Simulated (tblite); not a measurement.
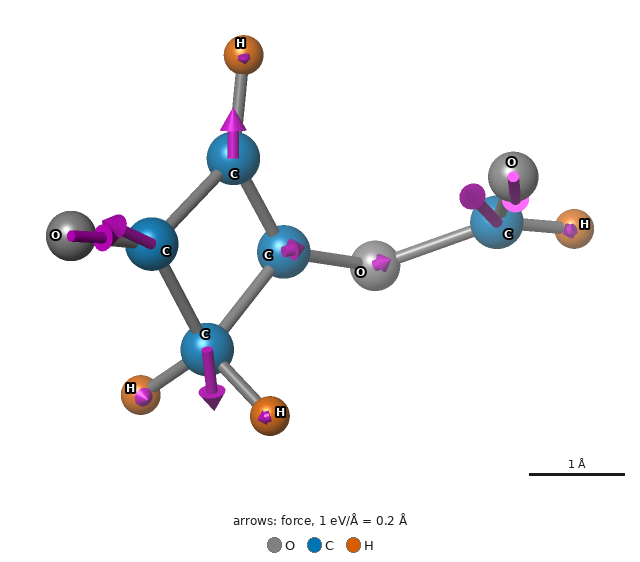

Starting geometry of C₅H₄O₃ with the computed forces as purple arrows. Style: ball-and-stick. Shown at a tilt.

These are results of GFN2-xTB geometry optimisation, gas phase (tblite 0.8.0), not measurements. 

Q: Is this structure relaxed? If not, where do the atoms go?

A: It isn't relaxed: the largest force vector, on a C atom, is 6.08 eV/Å. The final displacements have little in common with the starting forces (cosine between the two patterns 0.20). The atom that moves furthest after the best rigid fit is an O atom (1.20 Å). By element the largest moves are O 1.20 Å, H 0.59 Å, C 0.38 Å. Among the contacts that change: C–C 1.468 → 1.554 Å, C–O 1.270 → 1.189 Å, C–O 1.247 → 1.193 Å, C–O 1.400 → 1.350 Å. Bond angles that change, for instance: O–C–H 122.7° → 107.7°, O–C–O 115.5° → 126.6°, C–C–H 108.4° → 116.1°. Groups turn about C–O by about 60°. Over 80 geometry steps the energy falls by 1.033 eV.

The GFN2-xTB geometry optimisation behind this (12 atoms in its input) took 1 s on one thread of Intel Xeon Platinum 8259CL, with a peak memory of 0.18 GiB. The host was shared with other jobs, which can slow a run.
